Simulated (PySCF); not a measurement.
## Geometry relaxation, with input and output: C₂H₈AlNO₂

The run: geometry relaxation of C₂H₈AlNO₂. Method and program: PBE0-D3(BJ)/def2-SVP geometry optimisation, gas phase (PySCF 2.14.0).

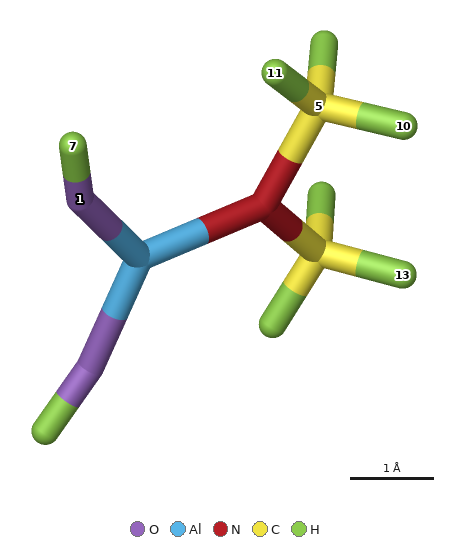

The input geometry (stick view, seen at a tilt; atoms are numbered from 1 in the order of the input). Sticks mark near contacts.

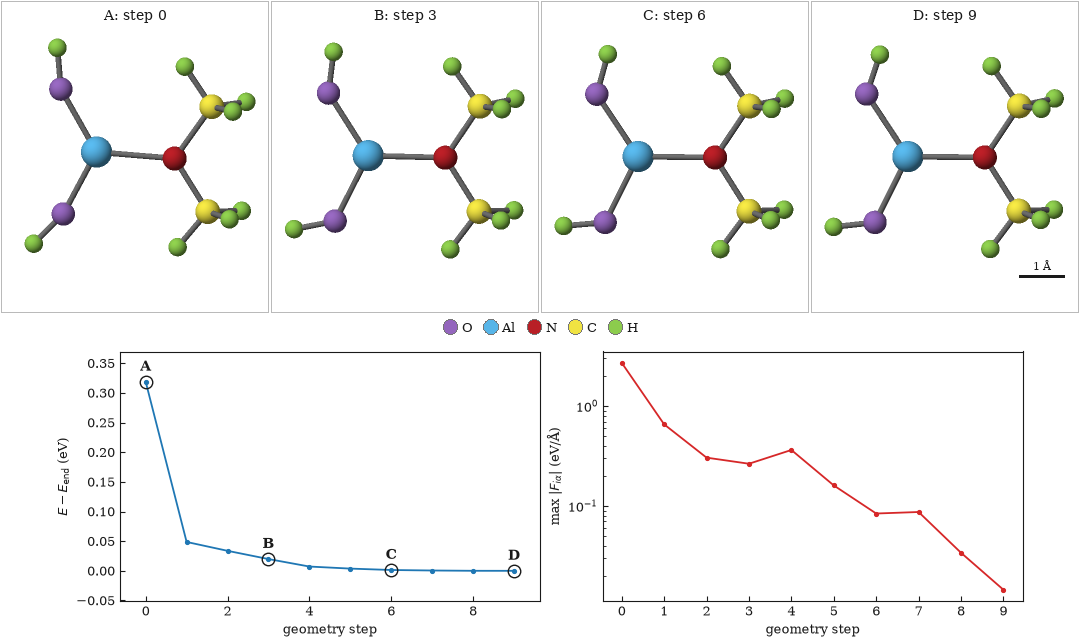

Frames of the relaxation (ball-and-stick view, seen at a tilt) above the curves, on which the letters mark them (steps are counted from 0).

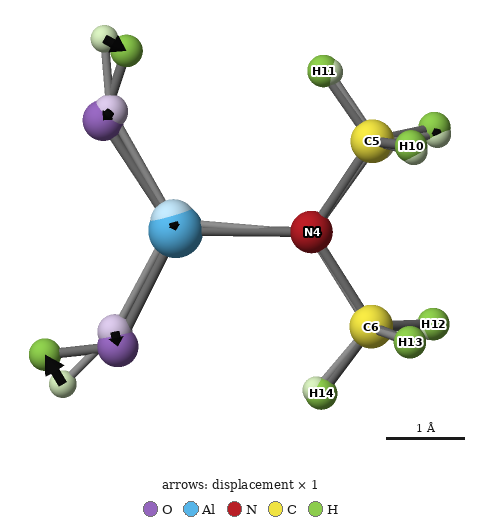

Start (faint) and end (solid) with the displacements as black arrows, at true length (ball-and-stick view, seen at a tilt). The two geometries are laid on each other by the best rigid fit. The atom that moves furthest after the best rigid fit is H8 (0.44 Å). By element the largest moves are H 0.44 Å, O 0.20 Å, Al 0.11 Å, C 0.06 Å, N 0.03 Å. Among the contacts that change: Al2–O3 1.627 → 1.699 Å, O1–Al2 1.643 → 1.700 Å, N4–C5 1.476 → 1.438 Å, C5–H9 1.074 → 1.109 Å. Among the angles that change: Al2–O3–H8 163.8° → 123.8°, Al2–O1–H7 154.8° → 127.5°, Al2–N4–C6 126.0° → 122.1°. Over 9 geometry steps the energy falls by 0.319 eV. The largest force component goes from 2.7 to 0.015 eV/Å. (Atoms are counted from 1 in the order of the input.)

The input that produced these results follows, with the program's output.

## Input file
```
{"job": {"xc": "PBE0", "basis": "def2-SVP", "d3": "d3bj", "grid": 2, "kind": "geom", "shake": 0.01}, "charge": 0, "multiplicity": 1}
O     -0.962056    -2.423849     0.668609
Al     0.250781    -1.345126     0.414777
O      1.813964    -1.746521     0.618741
N     -0.024444     0.355442    -0.113108
C     -1.381256     0.885113    -0.354559
C      0.982100     1.329725    -0.345853
H     -1.866029    -2.704525     0.703646
H      2.635761    -2.225753     0.814232
H     -1.488487     1.241714    -1.361525
H     -1.583402     1.742396     0.326956
H     -2.134365     0.120031    -0.146290
H      0.972019     1.684482    -1.373958
H      0.843524     2.204152     0.307541
H      1.935413     0.868111    -0.144800
```

The first line tells a small driver script what to run in PySCF; the rest is the geometry in Å.

Launch command:
```bash
OMP_NUM_THREADS=1 python <driver script> task.json out
```

## What the program printed
```
step   0  E = -528.05488759  max force = 0.052643
step   1  E = -528.06481230  max force = 0.012751
step   2  E = -528.06536179  max force = 0.005923
step   3  E = -528.06587151  max force = 0.005145
step   4  E = -528.06633539  max force = 0.007066
step   5  E = -528.06646299  max force = 0.003121
step   6  E = -528.06654984  max force = 0.001633
step   7  E = -528.06658080  max force = 0.001691
step   8  E = -528.06659902  max force = 0.000661
step   9  E = -528.06660124  max force = 0.000282
optimisation converged
```

## Trajectory as extended XYZ (Å, eV, eV/Å), 10 frames, from step=0 to step=9
```
14
Properties=species:S:1:pos:R:3:forces:R:3 step=0 energy=-14369.10539
O    -0.9621   -2.4238    0.6686   -0.7187  -0.7521   0.1811
Al    0.2508   -1.3451    0.4148   -0.5276   1.6161  -0.5289
O     1.8140   -1.7465    0.6187    2.7070  -0.9259   0.4458
N    -0.0244    0.3554   -0.1131   -1.8244  -0.6379  -0.0164
C    -1.3813    0.8851   -0.3546    1.3379  -0.4388   1.5507
C     0.9821    1.3297   -0.3458   -0.3020  -0.1863   0.3789
H    -1.8660   -2.7045    0.7036   -0.0767   0.0807  -0.0280
H     2.6358   -2.2258    0.8142   -1.2612   0.5806  -0.2514
H    -1.4885    1.2417   -1.3615   -0.2128   0.3243  -1.1138
H    -1.5834    1.7424    0.3270   -0.0582  -0.0798  -0.1378
H    -2.1344    0.1200   -0.1463   -0.1797  -0.1716  -0.0669
H     0.9720    1.6845   -1.3740    0.0883   0.3108  -0.6916
H     0.8435    2.2041    0.3075    0.1543   0.3113   0.1590
H     1.9354    0.8681   -0.1448    0.8738  -0.0316   0.1194
14
Properties=species:S:1:pos:R:3:forces:R:3 step=1 energy=-14369.37545
O    -0.9120   -2.4333    0.6628    0.2555  -0.1553   0.0504
Al    0.3020   -1.2968    0.3962   -0.4168  -0.0362  -0.0111
O     1.9203   -1.6924    0.6028    0.0473   0.6373  -0.1936
N    -0.0452    0.3642   -0.1123    0.0527   0.0264   0.0076
C    -1.3685    0.8689   -0.3313   -0.1838   0.0457  -0.0503
C     0.9851    1.3415   -0.3416    0.0567   0.0044  -0.0285
H    -1.8473   -2.5934    0.6607   -0.1356   0.1172  -0.0419
H     2.3807   -2.4657    0.8793    0.2600  -0.6557   0.2204
H    -1.5144    1.2299   -1.3722   -0.0111  -0.0362   0.0390
H    -1.6074    1.7253    0.3329   -0.0018  -0.0019   0.0092
H    -2.1259    0.0895   -0.1419    0.0386   0.0318  -0.0248
H     0.9790    1.7166   -1.3862   -0.0019  -0.0035   0.0122
H     0.8714    2.2281    0.3155    0.0150  -0.0091   0.0070
H     1.9756    0.9026   -0.1507    0.0251   0.0351   0.0044
14
Properties=species:S:1:pos:R:3:forces:R:3 step=2 energy=-14369.39040
O    -0.8973   -2.4413    0.6604    0.0790  -0.2128   0.0600
Al    0.3061   -1.2952    0.3963   -0.2013   0.0566  -0.0301
O     1.9303   -1.6930    0.6069    0.3045   0.0324   0.0201
N    -0.0445    0.3691   -0.1123    0.0017  -0.0096   0.0111
C    -1.3759    0.8668   -0.3296   -0.0007   0.0363  -0.0107
C     0.9862    1.3486   -0.3441   -0.0202   0.0099  -0.0182
H    -1.8379   -2.5810    0.6494   -0.0447   0.1256  -0.0394
H     2.3716   -2.4917    0.8907   -0.1395   0.0053  -0.0167
H    -1.5292    1.2225   -1.3698    0.0062  -0.0145   0.0085
H    -1.6201    1.7217    0.3350    0.0088  -0.0121   0.0005
H    -2.1252    0.0821   -0.1388    0.0069  -0.0077  -0.0015
H     0.9752    1.7247   -1.3879   -0.0004  -0.0020   0.0051
H     0.8732    2.2343    0.3142    0.0054  -0.0026   0.0060
H     1.9809    0.9172   -0.1566   -0.0057  -0.0048   0.0054
14
Properties=species:S:1:pos:R:3:forces:R:3 step=3 energy=-14369.40427
O    -0.8702   -2.4589    0.6571   -0.0493  -0.2461   0.0660
Al    0.3167   -1.2942    0.3965    0.0164   0.1407  -0.0452
O     1.9528   -1.6799    0.6104    0.2334  -0.2135   0.0985
N    -0.0469    0.3698   -0.1104   -0.0259  -0.0093   0.0031
C    -1.3826    0.8627   -0.3263    0.0945  -0.0167   0.0245
C     0.9800    1.3534   -0.3459   -0.0189  -0.0037   0.0080
H    -1.8179   -2.5544    0.6284    0.0131   0.1116  -0.0322
H     2.3443   -2.5090    0.9017   -0.2217   0.2646  -0.1072
H    -1.5398    1.2126   -1.3664    0.0066   0.0131  -0.0202
H    -1.6288    1.7159    0.3390    0.0023  -0.0070  -0.0057
H    -2.1248    0.0730   -0.1341   -0.0313  -0.0215   0.0129
H     0.9634    1.7308   -1.3887   -0.0022   0.0007  -0.0029
H     0.8695    2.2370    0.3154   -0.0079   0.0022   0.0014
H     1.9775    0.9262   -0.1627   -0.0091  -0.0152  -0.0010
14
Properties=species:S:1:pos:R:3:forces:R:3 step=4 energy=-14369.41690
O    -0.8114   -2.4970    0.6529   -0.1488  -0.1724   0.0457
Al    0.3416   -1.2896    0.3953    0.2875   0.2095  -0.0491
O     1.9964   -1.6528    0.6169   -0.0931  -0.3633   0.1261
N    -0.0495    0.3692   -0.1067   -0.0714  -0.0254  -0.0061
C    -1.3922    0.8475   -0.3195    0.1534  -0.0459   0.0361
C     0.9678    1.3625   -0.3474   -0.0200  -0.0080   0.0334
H    -1.7648   -2.4902    0.5870    0.0302   0.0342  -0.0102
H     2.2639   -2.5313    0.9162   -0.0551   0.3545  -0.1281
H    -1.5553    1.1911   -1.3599   -0.0035   0.0350  -0.0361
H    -1.6441    1.6975    0.3463   -0.0137   0.0086  -0.0070
H    -2.1258    0.0500   -0.1248   -0.0335  -0.0166   0.0185
H     0.9392    1.7421   -1.3887   -0.0001   0.0048  -0.0091
H     0.8567    2.2420    0.3190   -0.0158   0.0057  -0.0072
H     1.9709    0.9442   -0.1729   -0.0161  -0.0207  -0.0069
14
Properties=species:S:1:pos:R:3:forces:R:3 step=5 energy=-14369.42037
O    -0.8171   -2.4961    0.6569   -0.0638  -0.1248   0.0353
Al    0.3406   -1.2904    0.3956    0.1605   0.0998  -0.0238
O     1.9913   -1.6571    0.6160   -0.0729  -0.1494   0.0574
N    -0.0515    0.3665   -0.1071   -0.0426  -0.0001  -0.0081
C    -1.3898    0.8500   -0.3224    0.0574  -0.0393   0.0188
C     0.9660    1.3590   -0.3452    0.0103  -0.0031   0.0184
H    -1.7702   -2.4938    0.5934    0.0102   0.0458  -0.0146
H     2.2820   -2.5245    0.9111   -0.0276   0.1576  -0.0616
H    -1.5490    1.1976   -1.3630    0.0001   0.0143  -0.0142
H    -1.6405    1.7013    0.3428   -0.0049   0.0041  -0.0025
H    -2.1290    0.0565   -0.1292   -0.0171  -0.0046   0.0065
H     0.9406    1.7384   -1.3868    0.0001   0.0019  -0.0039
H     0.8525    2.2392    0.3201   -0.0076   0.0022  -0.0036
H     1.9675    0.9383   -0.1682   -0.0020  -0.0044  -0.0040
14
Properties=species:S:1:pos:R:3:forces:R:3 step=6 energy=-14369.42273
O    -0.8186   -2.4979    0.6605    0.0283  -0.0395   0.0144
Al    0.3445   -1.2907    0.3962    0.0321  -0.0097   0.0014
O     1.9919   -1.6573    0.6162   -0.0840   0.0683  -0.0148
N    -0.0519    0.3632   -0.1069    0.0042   0.0024  -0.0023
C    -1.3889    0.8430   -0.3239   -0.0268   0.0115  -0.0091
C     0.9640    1.3580   -0.3416    0.0028   0.0054  -0.0026
H    -1.7707   -2.4673    0.5886   -0.0144   0.0334  -0.0125
H     2.2916   -2.5183    0.9052    0.0485  -0.0715   0.0180
H    -1.5465    1.1937   -1.3648   -0.0019  -0.0062   0.0071
H    -1.6430    1.6943    0.3404   -0.0009   0.0001   0.0011
H    -2.1301    0.0500   -0.1321    0.0094   0.0049  -0.0051
H     0.9405    1.7373   -1.3836    0.0007  -0.0007   0.0017
H     0.8449    2.2382    0.3225    0.0015  -0.0010   0.0007
H     1.9657    0.9388   -0.1627    0.0005   0.0027   0.0020
14
Properties=species:S:1:pos:R:3:forces:R:3 step=7 energy=-14369.42357
O    -0.8173   -2.5010    0.6625    0.0406  -0.0027   0.0035
Al    0.3475   -1.2922    0.3974   -0.0184  -0.0287   0.0042
O     1.9936   -1.6571    0.6175   -0.0515   0.0827  -0.0182
N    -0.0531    0.3606   -0.1065    0.0100   0.0079  -0.0016
C    -1.3898    0.8396   -0.3255   -0.0421   0.0112  -0.0093
C     0.9614    1.3572   -0.3392    0.0070   0.0031  -0.0069
H    -1.7682   -2.4468    0.5825   -0.0171   0.0178  -0.0080
H     2.3013   -2.5160    0.9029    0.0492  -0.0870   0.0239
H    -1.5465    1.1909   -1.3664    0.0015  -0.0104   0.0096
H    -1.6461    1.6906    0.3386    0.0036  -0.0030   0.0017
H    -2.1311    0.0462   -0.1349    0.0081   0.0047  -0.0065
H     0.9394    1.7365   -1.3812    0.0008  -0.0011   0.0030
H     0.8392    2.2373    0.3246    0.0034  -0.0014   0.0021
H     1.9631    0.9392   -0.1584    0.0049   0.0069   0.0027
14
Properties=species:S:1:pos:R:3:forces:R:3 step=8 energy=-14369.42407
O    -0.8198   -2.5009    0.6622    0.0229   0.0136  -0.0032
Al    0.3491   -1.2941    0.3989   -0.0331  -0.0189   0.0004
O     1.9940   -1.6565    0.6202   -0.0003   0.0299   0.0005
N    -0.0532    0.3587   -0.1061    0.0153  -0.0029   0.0031
C    -1.3914    0.8339   -0.3264   -0.0181   0.0164  -0.0066
C     0.9602    1.3574   -0.3368   -0.0072   0.0013  -0.0065
H    -1.7689   -2.4238    0.5733   -0.0063   0.0003  -0.0021
H     2.3151   -2.5126    0.9019    0.0181  -0.0340   0.0068
H    -1.5479    1.1844   -1.3675    0.0000  -0.0053   0.0038
H    -1.6505    1.6840    0.3376    0.0009  -0.0023   0.0003
H    -2.1306    0.0386   -0.1371    0.0056   0.0008  -0.0032
H     0.9395    1.7366   -1.3789    0.0002  -0.0002   0.0017
H     0.8350    2.2372    0.3267    0.0019  -0.0001   0.0022
H     1.9627    0.9421   -0.1540    0.0000   0.0013   0.0028
14
Properties=species:S:1:pos:R:3:forces:R:3 step=9 energy=-14369.42413
O    -0.8189   -2.5020    0.6610    0.0045   0.0062  -0.0019
Al    0.3492   -1.2947    0.3994   -0.0145  -0.0042  -0.0026
O     1.9945   -1.6554    0.6224    0.0061   0.0024   0.0091
N    -0.0538    0.3582   -0.1058    0.0033   0.0014   0.0006
C    -1.3921    0.8341   -0.3270   -0.0044   0.0002  -0.0001
C     0.9592    1.3573   -0.3364    0.0005  -0.0004  -0.0017
H    -1.7679   -2.4239    0.5701   -0.0001  -0.0024  -0.0009
H     2.3191   -2.5111    0.9036    0.0014  -0.0014  -0.0041
H    -1.5481    1.1841   -1.3681    0.0014  -0.0014   0.0002
H    -1.6513    1.6841    0.3371    0.0010  -0.0015  -0.0003
H    -2.1309    0.0386   -0.1381   -0.0004  -0.0007  -0.0011
H     0.9387    1.7365   -1.3784    0.0000   0.0003   0.0007
H     0.8339    2.2370    0.3273    0.0001   0.0002   0.0010
H     1.9618    0.9423   -0.1531    0.0011   0.0013   0.0011
```

## Results in brief

- outcome: converged
- total energy: −528.066601 hartree
- dipole moment: 1.29 D
- point group: Cs
- hardware: 1 CPU thread, shared host
- wall time: 81 s
- peak memory: 0.75 GiB

Hardware: one thread of Arm Neoverse V1. The machine was shared with other jobs.
